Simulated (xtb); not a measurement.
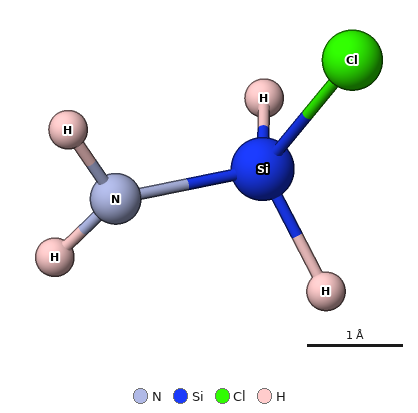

The structure as given in the input (ball-and-stick view, seen at a tilt). Bond lengths as drawn: Cl–Si 2.01 Å, H–N 1.01 Å, H–Si 1.46 to 1.47 Å and N–Si 1.72 Å.

**Geometry relaxation, with input and output: SiNH4Cl (part 1 of 3)**

SiNH4Cl, SMILES N[SiH2]Cl, computed with GFN2-xTB (xtb 6.7.1 later snapshot).

The geometry comes from this level: GFN2-xTB.

### Input (mol.xyz)
```
7
start
N     -0.830310    -0.136280    -0.656380
Si     0.587000     0.113460     0.279180
Cl     0.549660    -1.325430     1.687720
H     -1.001790     0.425890    -1.472010
H     -1.697480    -0.384660    -0.208170
H      0.675410     1.392830     0.987560
H      1.717510    -0.085810    -0.617910
```

Machine: 1 thread of Arm Neoverse V1, 24 GiB of memory available, shared host.

Run as:
```bash
xtb mol.xyz --ohess vtight -c 0 -u 0 > out.txt
```

### What the program printed
```
* xtb version 6.7.1
   ID    Z sym.   atoms
    1    7 N      1
    2   14 Si     2
    3   17 Cl     3
    4    1 H      4-7

           -------------------------------------------------
          |                Calculation Setup                |
           -------------------------------------------------

          program call               : xtb mol.xyz --ohess vtight -c 0 -u 0
          coordinate file            : mol.xyz
          omp threads                :                     1

           -------------------------------------------------
          |                 G F N 2 - x T B                 |
           -------------------------------------------------

      * Hamiltonian:
        H0-scaling (s, p, d)           1.850000    2.230000    2.230000
        zeta-weighting                 0.500000
      * Dispersion:
        s8                             2.700000
        a1                             0.520000
        a2                             5.000000
        s9                             5.000000
      * Repulsion:
        kExp                           1.500000    1.000000
        rExp                           1.000000
      * Coulomb:
        alpha                          2.000000
        third order                    shell-resolved
        anisotropic                    true
        a3                             3.000000
        a5                             4.000000
        cn-shift                       1.200000
        cn-exp                         4.000000
        max-rad                        5.000000

          ...................................................
          :                      SETUP                      :
          :.................................................:
          :  # basis functions                  28          :
          :  # atomic orbitals                  26          :
          :  # shells                           12          :
          :  # electrons                        20          :
          :  max. iterations                   250          :
          :  Hamiltonian                  GFN2-xTB          :
          :  restarted?                      false          :
          :  GBSA solvation                  false          :
          :  PC potential                    false          :
          :  electronic temp.          300.0000000     K    :
          :  accuracy                    1.0000000          :
          :  -> integral cutoff          0.2500000E+02      :
          :  -> integral neglect         0.1000000E-07      :
          :  -> SCF convergence          0.1000000E-05 Eh   :
          :  -> wf. convergence          0.1000000E-03 e    :
          :  Broyden damping             0.4000000          :
          :  net charge                          0          :
          :  unpaired electrons                  0          :
          ...................................................

 iter      E             dE          RMSdq      gap      omega  full diag
   1    -11.3302865 -0.113303E+02  0.691E+00    5.53       0.0  T
   2    -11.3820857 -0.517991E-01  0.294E+00    5.74       1.0  T
   3    -11.3838495 -0.176388E-02  0.202E+00    6.26       1.0  T
   4    -11.3858150 -0.196551E-02  0.106E+00    6.02       1.0  T
   5    -11.3856150  0.200006E-03  0.569E-01    6.11       1.0  T
   6    -11.3859737 -0.358698E-03  0.127E-01    6.03       1.0  T
   7    -11.3859658  0.794068E-05  0.879E-02    6.04       1.0  T
   8    -11.3859813 -0.155016E-04  0.497E-02    6.01       1.0  T
   9    -11.3859888 -0.753858E-05  0.204E-02    6.03       1.9  T
  10    -11.3859905 -0.169463E-05  0.913E-03    6.02       4.1  T
  11    -11.3859906 -0.960317E-07  0.322E-03    6.02      11.7  T
  12    -11.3859906 -0.804555E-08  0.204E-03    6.02      18.5  T
  13    -11.3859906 -0.109509E-07  0.970E-04    6.02      39.0  T
  14    -11.3859907 -0.120189E-08  0.142E-04    6.02     266.4  T

   *** convergence criteria satisfied after 14 iterations ***

         #    Occupation            Energy/Eh            Energy/eV
      -------------------------------------------------------------
         1        2.0000           -1.0434845             -28.3947
       ...           ...                  ...                  ...
         4        2.0000           -0.5269459             -14.3389
         5        2.0000           -0.4775469             -12.9947
         6        2.0000           -0.4510305             -12.2732
         7        2.0000           -0.4451520             -12.1132
         8        2.0000           -0.4216041             -11.4724
         9        2.0000           -0.4170556             -11.3487
        10        2.0000           -0.4002346             -10.8909 (HOMO)
        11                         -0.1789973              -4.8708 (LUMO)
        12                         -0.1739985              -4.7347
        13                         -0.1301623              -3.5419
        14                         -0.0322697              -0.8781
        15                         -0.0206270              -0.5613
       ...                                ...                  ...
        26                          0.7687714              20.9193
      -------------------------------------------------------------
                  HL-Gap            0.2212373 Eh            6.0202 eV
             Fermi-level           -0.2896160 Eh           -7.8809 eV

 SCC (total)                   0 d,  0 h,  0 min,  0.004 sec
 SCC setup                      ...        0 min,  0.000 sec (  1.674%)
 Dispersion                     ...        0 min,  0.000 sec (  0.705%)
 classical contributions        ...        0 min,  0.000 sec (  0.150%)
 integral evaluation            ...        0 min,  0.001 sec ( 12.993%)
 iterations                     ...        0 min,  0.002 sec ( 62.234%)
 molecular gradient             ...        0 min,  0.001 sec ( 20.206%)
 printout                       ...        0 min,  0.000 sec (  1.712%)

         :::::::::::::::::::::::::::::::::::::::::::::::::::::
         ::                     SUMMARY                     ::
         :::::::::::::::::::::::::::::::::::::::::::::::::::::
         :: total energy             -11.304258817447 Eh    ::
         :: gradient norm              0.000356553903 Eh/a0 ::
         :: HOMO-LUMO gap              6.020172518720 eV    ::
         ::.................................................::
         :: SCC energy               -11.385989619903 Eh    ::
         :: -> isotropic ES            0.030148970749 Eh    ::
         :: -> anisotropic ES          0.002596551491 Eh    ::
         :: -> anisotropic XC          0.001753193223 Eh    ::
         :: -> dispersion             -0.003616870690 Eh    ::
         :: repulsion energy           0.081730802456 Eh    ::
         :: add. restraining           0.000000000000 Eh    ::
         :: total charge              -0.000000000000 e     ::
         :::::::::::::::::::::::::::::::::::::::::::::::::::::

      -----------------------------------------------------------
     |                   =====================                   |
     |                        A N C O P T                        |
     |                   =====================                   |
     |               Approximate Normal Coordinate               |
     |                Rational Function Optimizer                |
      -----------------------------------------------------------

          ...................................................
          :                      SETUP                      :
          :.................................................:
          :   optimization level         verytight          :
          :   max. optcycles                   200          :
          :   ANC micro-cycles                  20          :
          :   degrees of freedom                15          :
          :.................................................:
          :   RF solver                   davidson          :
          :   write xtbopt.log                true          :
          :   linear?                        false          :
          :   energy convergence         0.1000000E-06 Eh   :
          :   grad. convergence          0.2000000E-03 Eh/α :
          :   maximum RF displ.          1.0000000          :
          :   Hlow (freq-cutoff)         0.1000000E-01      :
          :   Hmax (freq-cutoff)         5.0000000          :
          :   S6 in model hess.         20.0000000          :
          ...................................................

generating ANC from exact Hessian ...
Using Lindh-Hessian (1995)
 Shifting diagonal of input Hessian by    1.7361237009586895E-004
 Lowest  eigenvalues of input Hessian
    0.000000    0.000000    0.000000    0.000000    0.000000    0.000000
    0.010000    0.011605    0.014965    0.023754    0.024800    0.029861
    0.105692    0.131477    0.195580    0.307001    0.496319    0.619549
 Highest eigenvalues
    0.307001    0.496319    0.619549    0.681321    1.393583    1.594091

........................................................................
.............................. CYCLE    1 ..............................
........................................................................

 iter      E             dE          RMSdq      gap      omega  full diag
   1    -11.3859907 -0.113860E+02  0.683E-05    6.02       0.0  T
   2    -11.3859907 -0.231104E-11  0.550E-05    6.02     687.0  T
   3    -11.3859907 -0.596856E-12  0.417E-05    6.02     907.1  T
     SCC iter.                  ...        0 min,  0.001 sec
     gradient                   ...        0 min,  0.001 sec
 * total energy  :   -11.3042588 Eh     change       -0.1753087E-10 Eh
   gradient norm :     0.0003559 Eh/α   predicted     0.0000000E+00 (-100.00%)
   displ. norm   :     0.0167107 α      lambda       -0.1701374E-05
   maximum displ.:     0.0128073 α      in ANC's #1, #2, #3, ...

........................................................................
.............................. CYCLE    2 ..............................
........................................................................

 iter      E             dE          RMSdq      gap      omega  full diag
   1    -11.3859678 -0.113860E+02  0.180E-02    6.02       0.0  T
   2    -11.3859678 -0.105245E-07  0.121E-02    6.02       3.1  T
   3    -11.3859678 -0.925752E-09  0.208E-03    6.02      18.1  T
   4    -11.3859678 -0.674184E-08  0.139E-03    6.02      27.2  T
   5    -11.3859678 -0.186526E-08  0.611E-04    6.02      61.9  T
   6    -11.3859678 -0.577886E-09  0.431E-04    6.02      87.8  T
     SCC iter.                  ...        0 min,  0.001 sec
     gradient                   ...        0 min,  0.001 sec
 * total energy  :   -11.3042607 Eh     change       -0.1862808E-05 Eh
   gradient norm :     0.0001664 Eh/α   predicted    -0.8518477E-06 ( -54.27%)
   displ. norm   :     0.0318281 α      lambda       -0.2183045E-05
   maximum displ.:     0.0194100 α      in ANC's #3, #1, #2, ...

........................................................................
.............................. CYCLE    3 ..............................
........................................................................

 iter      E             dE          RMSdq      gap      omega  full diag
   1    -11.3859413 -0.113859E+02  0.429E-02    6.01       0.0  T
   2    -11.3859413 -0.498118E-07  0.297E-02    6.01       1.3  T
   3    -11.3859413 -0.328651E-07  0.422E-03    6.02       9.0  T
   4    -11.3859413 -0.816225E-09  0.159E-03    6.02      23.8  T
   5    -11.3859413 -0.451278E-08  0.897E-04    6.02      42.1  T
   6    -11.3859413 -0.124971E-08  0.477E-04    6.02      79.3  T
     SCC iter.                  ...        0 min,  0.001 sec
     gradient                   ...        0 min,  0.001 sec
 * total energy  :   -11.3042622 Eh     change       -0.1537589E-05 Eh
   gradient norm :     0.0004439 Eh/α   predicted    -0.1090325E-05 ( -29.09%)
   displ. norm   :     0.0167679 α      lambda       -0.9750486E-06
   maximum displ.:     0.0135907 α      in ANC's #1, #3, #2, ...

........................................................................
.............................. CYCLE    4 ..............................
........................................................................
```

The xtb run behind this (7 atoms in its input) took 0.14 s (wall time) on one thread of Arm Neoverse V1. The machine was shared with other jobs.
